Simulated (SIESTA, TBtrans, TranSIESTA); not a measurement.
# 7 atomic layers of AlAs(001), As-terminated, between Pt(100) leads (relaxed at zero bias, lead layers held): electron transport, part 4 of 4

A study of how the conductance of 7 atomic layers of AlAs(001), As-terminated, between Pt(100) leads (relaxed at zero bias, lead layers held) changes with the level of theory. The current runs along the third cell vector; the first and last atoms are layers of the leads.

SIESTA 5.4.2, TranSIESTA 5.4.2 and TBtrans 5.4.2; PBE, numerical atomic orbitals (DZP), PseudoDojo norm-conserving files converted to PSML; other levels are named step by step (the session's first sound run).

So far, transmission at the Fermi level: step 5 (transmission at zero bias) 0.106; step 7 (case periodic cell) 0.105; step 9 (case basis SZP, periodic cell) 0.104; step 11 (LDA PseudoDojo norm-conserving, case functional LDA, periodic …) 0.119.

## 13. Transmission at zero bias

This step: PBE, numerical atomic orbitals (DZP), PseudoDojo norm-conserving files converted to PSML; Hamiltonian of the periodic cell between leads' self-energies (TBtrans 5.4.2).

Contents of TBT.fdf:

```
TS.Voltage 0 eV
TBT.HS DEV.TSHS
%block TBT.k
  28 0 0 0.0
  0 28 0 0.0
  0 0 1 0.0
%endblock TBT.k
%block TBT.Contour.line
  from -0.62 eV to 0.62 eV
  delta 0.04 eV
  method mid-rule
%endblock TBT.Contour.line
TBT.T.Bulk true
TBT.DOS.Gf true
TBT.T.Eig 0
TBT.Elecs.Eta 0.0001 eV
%include DEV.fdf
```

Started as:

```console
OMP_NUM_THREADS=1 mpirun -n 4 tbtrans TBT.fdf > dense.tbt0.out
```

The log of the run:

```text
[set-up: chosen lines alone; mixer, timer, moment and ruler lines and repeats of a warning are left out throughout]
                           *  WELCOME TO TBtrans  *
reinit: Reading from file TBT.fdf
reinit: System Label: DEV
tbt: Number of transport k-points = 394
tbt: Electronic temperature (reference)             =  300.0000 K
tbt: No applied bias
tbt:           >> Electrodes <<
tbt: >> Left
tbt:   Chemical shift                               =    0.000000 eV
tbt:   Electronic temperature                       =  300.000000 K
[...]
tbt:   Electronic temperature                       =  300.000000 K
tbt:   Electrode self-energy imaginary Eta          =  0.1000E-03 eV
ts:              >> TBtrans contour <<
 Left principal cell is perfect!
 Right principal cell is perfect!
Region (17): [A]-device
  [ 9 -- 25 ]
  [ 1 -- 8 ]
  [ 9 -- 14 ]
  [ 26 -- 33 ]
  [ 19 -- 25 ]
Region (3): [TRI] device region
tbt: [memory] sum of electrode and sparse: 13.488 MB
tbt: Estimated file size of DEV.TBT.nc: 28.347 MB
[...]
Currents (ensure entire Fermi function window):
Left -> Right, V [V] / I [A]:  0.00000     V /  0.00000     A
Left -> Right, V [V] / P [W]:  0.00000     V /  0.00000     W
```

Elapsed: 20 min, on 4 MPI ranks of Arm Neoverse V1, shared host; peak memory 0.23 GiB.

One spin. Transmission against energy, zero at the Fermi level:

```
energy (eV)  transmission
     -0.600        0.0571
     -0.480        0.0669
     -0.320         0.110
     -0.240         0.132
     -0.200         0.131
     -0.080         0.116
      0.000         0.108
      0.080         0.114
      0.200         0.134
      0.240         0.141
      0.320         0.137
      0.480         0.103
      0.600         0.117
```

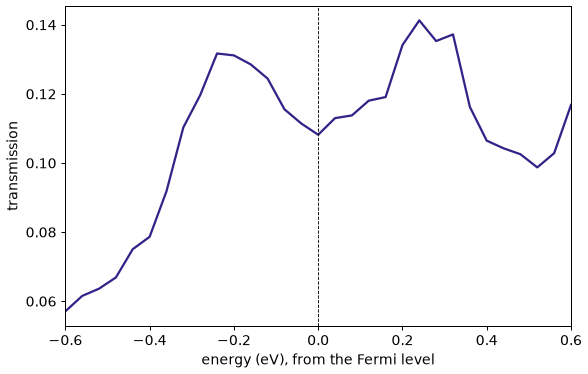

Transmission against energy.

The conductance is 0.112 G0, 6.1 % over that of the case PBE, DZP. Per area that is a resistance of 0.0182 Ω µm².

## 14. The ladder of levels

This step: transmission of one junction over levels of basis, functional and code, with cost (SIESTA post-processed).

The levels are set side by side. They share one geometry, unless a row names other leads, so they differ by the settings that each row names.

Times from shared hosts. Ladder, by row:

```
                                 level  program  T at E_F, sum over listed spins  conductance (G0)  r.m.s. of T(E) from the first row  core-minutes, all zero-bias steps
                              PBE, DZP  TBtrans                           0.1061            0.1052                                  0                                103
                         periodic cell  TBtrans                           0.1049            0.1049                           0.001743                              69.24
              basis SZP, periodic cell  TBtrans                           0.1038            0.1002                           0.007741                              26.41
         functional LDA, periodic cell  TBtrans                           0.1185             0.119                             0.0131                               64.2
periodic cell, transverse k mesh 28×28  TBtrans                           0.1082            0.1116                           0.007941                              128.9
```

1e-10 stands for smaller values and for energies where a level's lead has no channel. Transmission against energy, zero at the Fermi level:

```
energy (eV)  PBE, DZP  periodic cell  basis SZP, periodic cell  functional LDA, periodic cell  periodic cell, transverse k mesh …
     -0.600    0.0557         0.0554                    0.0571                         0.0610                              0.0571
     -0.480    0.0664         0.0649                    0.0707                         0.0692                              0.0669
     -0.400    0.0820         0.0801                    0.0842                         0.0884                              0.0786
     -0.280     0.132          0.130                     0.133                          0.138                               0.120
     -0.200     0.141          0.141                     0.142                          0.156                               0.131
     -0.160     0.127          0.129                     0.123                          0.145                               0.129
     -0.040     0.112          0.113                     0.106                          0.126                               0.111
      0.000     0.106          0.105                     0.104                          0.119                               0.108
      0.040    0.0952         0.0959                    0.0866                          0.108                               0.113
      0.160     0.119          0.118                     0.109                          0.136                               0.119
      0.240     0.146          0.144                     0.124                          0.161                               0.141
      0.280     0.146          0.145                     0.131                          0.167                               0.135
      0.400     0.103          0.103                    0.0985                          0.115                               0.106
      0.480     0.110          0.111                    0.0999                          0.114                               0.103
      0.560     0.112          0.111                     0.104                          0.128                               0.103
      0.600     0.103          0.105                    0.0991                          0.116                               0.117
```

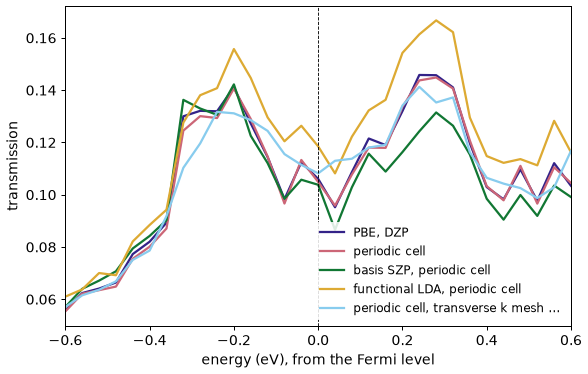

Transmission against energy.

## 15. Summary of results

- conductance, PBE, DZP: 0.105 G₀
- conductance, periodic cell: 0.105 G₀
- conductance, basis SZP, periodic cell: 0.100 G₀
- conductance, functional LDA, periodic cell: 0.119 G₀
- conductance, periodic cell, transverse k mesh 28×28: 0.112 G₀
- largest force component left on a free atom in the relaxation shown, at its settings: 0.0316 eV/Å

The conductance is 0.105 G0 by PBE, DZP and spans 0.100 (basis SZP, periodic cell) to 0.119 G0 (functional LDA, periodic cell) over the 5 levels of the ladder counted here; side tests aren't counted. So the choice matters moderately. In the case PBE, DZP the junction passes 2.6 % of what the lead's channels allow. Among rungs that give a conductance the cost spans 26 to 129 core-minutes on shared hosts, where costs within about 30 % count as alike and the number of cycles enters too; among the ladder's rungs the cheapest within 10 % of the conductance by PBE, DZP is basis SZP, periodic cell, a match at the Fermi level that need not hold over the whole curve. In the case basis SZP, periodic cell T(E) doesn't run one way near the Fermi level; it lies from 0.087 to 0.11 within 0.08 eV. T(E) is not on one transverse mesh throughout (14×14 and 28×28), so differences between cases hold the meshes' errors too. TranSIESTA warns that the electrodes have fewer than the 20 k-points along the current that it recommends. The first level has open boundaries; rungs on a periodic cell are best compared with each other, since against an open run the change of boundary enters too. The barrier is strained to the lead's lattice, with one termination and registry; semilocal functionals give it too small a gap. Spin-orbit coupling is left out. Of the session's 17 records, 4 are not shown: repeated electrode runs and relaxations, cycles of the same form as earlier ones, some side tests of settings, or summaries that rest on unsound runs.

[Logs are printed without paths, hosts, clocks, repeated set-up lines and the standing remarks that a program may print on its own settings, such as how far it seeks lower states.]

[Hosts, paths, dates, database ids (printed as entryN), source tags and the programs' standing remarks are cut or masked in the printed files.]

[The hand estimate by Mott's formula is printed only where it lies within 25 % of the full integral.]
